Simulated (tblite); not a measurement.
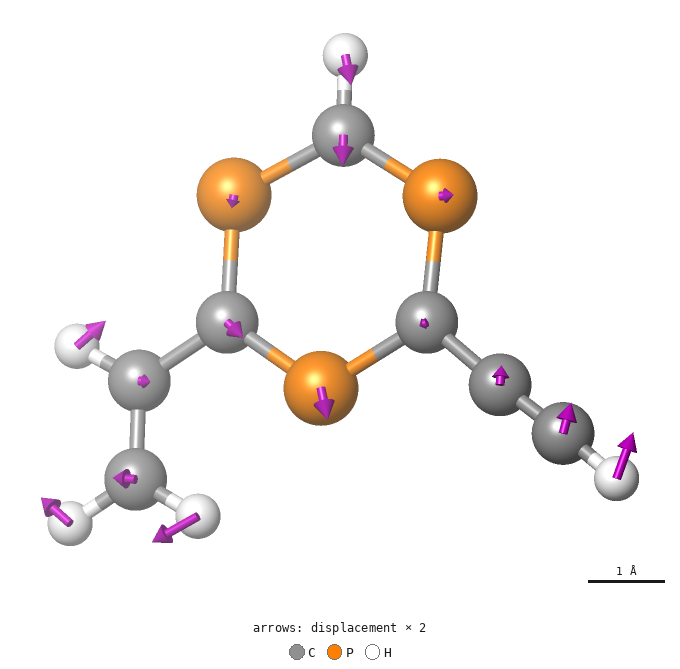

This is a relaxation of C7H5P3. The starting structure is drawn; purple arrows show the displacements, magnified 2 times. The two geometries are superimposed by the best rigid fit.

The picture is a ball-and-stick view, seen at a tilt.

All numbers below come from GFN2-xTB geometry optimisation, gas phase (tblite 0.8.0). 

> Atoms of which element are displaced furthest, and by how much?

Hydrogen: up to 0.37 Å, against 0.23 Å for phosphorus.

> What happened in the run?

Over 43 geometry steps the energy falls by 0.923 eV. An H atom moves most after the best rigid fit: 0.37 Å. By element the largest moves are H 0.37 Å, P 0.23 Å, C 0.21 Å. Some distances before and after: C–C 1.459 → 1.414 Å, C–P 1.710 → 1.754 Å, C–H 1.102 → 1.079 Å, C–P 1.746 → 1.727 Å. Bond angles that change, for instance: C–P–C 117.2° → 104.6°, P–C–P 121.9° → 134.4°, P–C–P 124.1° → 135.9°.

The GFN2-xTB geometry optimisation behind this (15 atoms in its input) took 0.66 s on one thread of Arm Neoverse N1, with a peak memory of 0.18 GiB. The host was shared, so the time is rough.
